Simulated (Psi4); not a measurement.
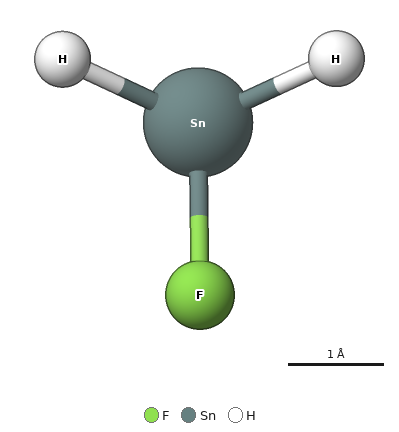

**Figure 1.** The input geometry (ball-and-stick view, seen on its broad side). Sticks mark near contacts.

SnH$_{2}$F: single-point calculation

- system: SnH$_{2}$F, multiplicity 2
- method: MN12-SX/3-21G, UKS (Psi4 1.11)

The geometry comes from this level: PBE0-D4/def2-TZVP.

The input (calc.py)
```python
import psi4

psi4.set_memory(1600000000)
psi4.set_num_threads(1)
psi4.set_output_file('fh2sn.out', False)

m = psi4.geometry("""
0 2
F     -1.552600    -0.190000     0.640700
Sn     0.028300    -0.242200    -0.468300
H      1.184100    -1.054400     0.524100
H      0.395700     1.426200    -0.716700
""")

psi4.set_options(dict(basis='3-21G', reference='uks', scf_type='pk', dft_radial_points=50, dft_spherical_points=194))

E = psi4.energy("MN12-SX")
print(f'MN12-SX energy: {E:.10f} Eh')
```

Launched with:
```bash
python calc.py
```

What the program printed
```
Psi4 1.11 release

   => Loading Basis Set <=

    Name: 3-21G
    Role: ORBITAL
    Keyword: BASIS

         ---------------------------------------------------------
                                   SCF
                              UKS Reference
                        1 Threads,   1525 MiB Core
         ---------------------------------------------------------

  ==> Geometry <==

    Molecular point group: c1
    Full point group: C1

    Geometry (in Angstrom), charge = 0, multiplicity = 2:

       Center              X                  Y                   Z               Mass
    ------------   -----------------  -----------------  -----------------  -----------------
         F           -1.378656075055     0.039038875050     0.954162994478    18.998403162730
         SN           0.202243924945    -0.013161124950    -0.154837005522   119.902201630000
         H            1.358043924945    -0.825361124950     0.837562994478     1.007825032230
         H            0.569643924945     1.655238875050    -0.403237005522     1.007825032230

  Running in c1 symmetry.

  Rotational constants: A =      2.98623  B =      0.26527  C =      0.25432 [cm^-1]
  Rotational constants: A =  89524.90084  B =   7952.45730  C =   7624.38983 [MHz]
  Nuclear repulsion =  157.420770853070195

  Charge       = 0
  Multiplicity = 2
  Electrons    = 61
  Nalpha       = 31
  Nbeta        = 30

  ==> Algorithm <==

  SCF Algorithm Type is PK.
  DIIS enabled.
  MOM disabled.
  Fractional occupation disabled.
  Guess Type is SAD.
  Energy threshold   = 1.00e-06
  Density threshold  = 1.00e-06
  Integral threshold = 1.00e-12

  ==> Primary Basis <==

  Basis Set: 3-21G
    Blend: 3-21G
    Number of shells: 22
    Number of basis functions: 46
    Number of Cartesian functions: 46
    Spherical Harmonics?: false
    Max angular momentum: 2

  ==> DFT Potential <==

   => LibXC <=

    Version 7.1.2

   => Composite Functional: MN12-SX <=

   MN12-SX Meta-GGA Hybrid Screened Exchange-Correlation Functional

    Deriv               =              1
    GGA                 =           TRUE
    Meta                =           TRUE

    Exchange Hybrid     =           TRUE
    MP2 Hybrid          =          FALSE

   => Exchange Functionals <=

    1.0000   XC_HYB_MGGA_X_MN12_SX [omega = 0.1100]

   => Exact (HF) Exchange <=

    -0.2500            HF,LR [omega = 0.1100]
    0.2500               HF

   => Correlation Functionals <=

    1.0000   XC_MGGA_C_MN12_SX

   => LibXC Density Thresholds  <==

    XC_MGGA_C_MN12_SX:  1.00E-15
    XC_HYB_MGGA_X_MN12_SX:  1.00E-15

   => Molecular Quadrature <=

    Radial Scheme          =       TREUTLER
    Pruning Scheme         =           NONE
    Nuclear Scheme         =       TREUTLER

    Blocking Scheme        =         OCTREE
    BS radius alpha        =              1
    Pruning alpha          =              1
    Radial Points          =             50
    Spherical Points       =            194
    Total Points           =          37656
    Total Blocks           =            341
    Max Points             =            254
    Max Functions          =             45
    Weights Tolerance      =       1.00E-15

  ==> Integral Setup <==

  Using in-core PK algorithm.
   Calculation information:
      Number of atoms:                   4
      Number of AO shells:              22
      Number of primitives:             48
      Number of atomic orbitals:        46
      Number of basis functions:        46

      Integral cutoff                 1.00e-12
      Number of threads:                 1

  Performing in-core PK
  Using 1754463 doubles for integral storage.
  We computed 28779 shell quartets total.
  Whereas there are 32131 unique shell quartets.

  Computing range-separated integrals for PK
  We computed 28779 wK shell quartets total.
  Whereas there are 32131 wK unique shell quartets.

  ==> DiskJK: Disk-Based J/K Matrices <==

    J tasked:                  Yes
    K tasked:                  Yes
    wK tasked:                 Yes
    Omega:               1.100E-01
    Memory [MiB]:             1059
    Schwarz Cutoff:          1E-12

  Cached 100.0% of DFT collocation blocks in 0.082 [GiB].

  Minimum eigenvalue in the overlap matrix is 1.2678934045E-03.
  Reciprocal condition number of the overlap matrix is 3.0678780347E-04.
    Using symmetric orthogonalization.

  ==> Pre-Iterations <==

  SCF Guess: Superposition of Atomic Densities via on-the-fly atomic UHF (no occupation information).

   -------------------------
    Irrep   Nso     Nmo
   -------------------------
     A         46      46
   -------------------------
    Total      46      46
   -------------------------

  ==> Iterations <==

                        Total Energy        Delta E     RMS |[F,P]|

   @UKS iter SAD: -6092.20139597621801   -6.09220e+03   0.00000e+00
   @UKS iter   1: -6096.54819932557893   -4.34680e+00   1.61755e-02 ADIIS/DIIS
   @UKS iter   2: -6096.61520804787051   -6.70087e-02   1.22142e-02 ADIIS/DIIS
   @UKS iter   3: -6096.71418958825507   -9.89815e-02   7.99451e-03 ADIIS/DIIS
   @UKS iter   4: -6096.76144111553913   -4.72515e-02   7.00205e-04 ADIIS/DIIS
   @UKS iter   5: -6096.76225126536065   -8.10150e-04   1.46460e-04 ADIIS/DIIS
   @UKS iter   6: -6096.76230359428246   -5.23289e-05   2.52758e-05 DIIS
   @UKS iter   7: -6096.76230474969179   -1.15541e-06   7.53040e-06 DIIS
   @UKS iter   8: -6096.76230483149902   -8.18072e-08   7.49473e-07 DIIS
  Energy and wave function converged.

  ==> Post-Iterations <==

   Electrons on quadrature grid:
      Nalpha   =   30.9996711151 ; deviation = -3.289e-04
      Nbeta    =   29.9996732728 ; deviation = -3.267e-04
      Ntotal   =   60.9993443878 ; deviation = -6.556e-04

   @Spin Contamination Metric:   3.297206702E-03
   @S^2 Expected:                7.500000000E-01
   @S^2 Observed:                7.532972067E-01
   @S   Expected:                5.000000000E-01
   @S   Observed:                5.000000000E-01

    Orbital Energies [Eh]
    ---------------------

    Alpha Occupied:

       1A   -1027.907608     2A   -151.067215     3A   -140.519195
       4A   -140.518863     5A   -140.518358     6A    -29.384989
       7A    -25.017209     8A    -24.953686     9A    -24.952576
      10A    -24.951512    11A    -17.436364    12A    -17.435472
      13A    -17.435033    14A    -17.434173    15A    -17.434067
      16A     -4.831769    17A     -3.344542    18A     -3.343146
      19A     -3.341681    20A     -1.177188    21A     -1.087150
      22A     -1.085065    23A     -1.083315    24A     -1.082096
      25A     -1.062580    26A     -0.493576    27A     -0.377400
      28A     -0.376002    29A     -0.358942    30A     -0.324729
      31A     -0.204234

    Alpha Virtual:

      32A     -0.020687    33A      0.039188    34A      0.044767
      35A      0.162696    36A      0.199065    37A      0.207834
      38A      0.273840    39A      1.021100    40A      1.021784
      41A      1.970069    42A      1.985674    43A      2.107365
      44A      2.740307    45A      3.387989    46A    208.504578

    Beta Occupied:

       1A   -1027.907595     2A   -151.066425     3A   -140.518993
       4A   -140.518379     5A   -140.518101     6A    -29.383931
       7A    -25.012394     8A    -24.952207     9A    -24.951981
      10A    -24.951045    11A    -17.435520    12A    -17.434309
      13A    -17.434149    14A    -17.433430    15A    -17.433403
      16A     -4.830676    17A     -3.342502    18A     -3.341247
      19A     -3.341056    20A     -1.167392    21A     -1.083922
      22A     -1.080384    23A     -1.080097    24A     -1.079663
      25A     -1.057656    26A     -0.479279    27A     -0.367857
      28A     -0.359870    29A     -0.343053    30A     -0.309192

    Beta Virtual:

      31A     -0.169666    32A     -0.033279    33A      0.034076
      34A      0.039625    35A      0.150809    36A      0.193252
      37A      0.219220    38A      0.270055    39A      1.008901
      40A      1.010491    41A      1.977315    42A      1.990400
      43A      2.113220    44A      2.747991    45A      3.395289
      46A    208.506325

    Final Occupation by Irrep:
              A
    DOCC [    30 ]
    SOCC [     1 ]
    NA   [    31 ]
    NB   [    30 ]

  @UKS Final Energy: -6096.76230483149902

   => Energetics <=

    Nuclear Repulsion Energy =            157.4207708530701950
    One-Electron Energy =               -8726.6799230805845582
    Two-Electron Energy =                2600.4037126718158106
    DFT Exchange-Correlation Energy =    -127.9068652758003992
    Empirical Dispersion Energy =           0.0000000000000000
    VV10 Nonlocal Energy =                  0.0000000000000000
    Total Energy =                      -6096.7623048314990228

  UHF NO Occupations:
  HONO-2 :   29  A 1.9994573
  HONO-1 :   30  A 1.9993459
  HONO-0 :   31  A 1.0000000
  LUNO+0 :   32  A 0.0006541
  LUNO+1 :   33  A 0.0005427
  LUNO+2 :   34  A 0.0004225
  LUNO+3 :   35  A 0.0000122

Computation Completed

Properties will be evaluated at   0.000000,   0.000000,   0.000000 [a0]

Properties computed using the SCF density matrix

 Multipole Moments:

 ------------------------------------------------------------------------------------
     Multipole            Electronic (a.u.)      Nuclear  (a.u.)        Total (a.u.)
 ------------------------------------------------------------------------------------

 L = 1.  Multiply by 2.5417464519 to convert [e a0] to [Debye]
 Dipole X            :          1.3481833           -0.6954581            0.6527252
 Dipole Y            :         -1.0463904            0.9886506           -0.0577398
 Dipole Z            :         -2.9491067            2.4187411           -0.5303656
 Magnitude           :                                                    0.8430134

 ------------------------------------------------------------------------------------

	total time  =          1 seconds =       0.02 minutes
```

Results in brief

| quantity | value |
| --- | --- |
| outcome | converged |
| total energy | −6096.762305 hartree |
| basis functions | 46 |
| ⟨S²⟩ | 0.753 |
| dipole moment | 2.14 D |
| hardware | 1 thread of Intel Xeon (Granite Rapids), 64 GiB of memory available, shared host |
| wall time | 2.3 s |
| peak memory | 0.29 GiB |

Notes

Settings chosen away from the usual ones: grid set to [50, 194].
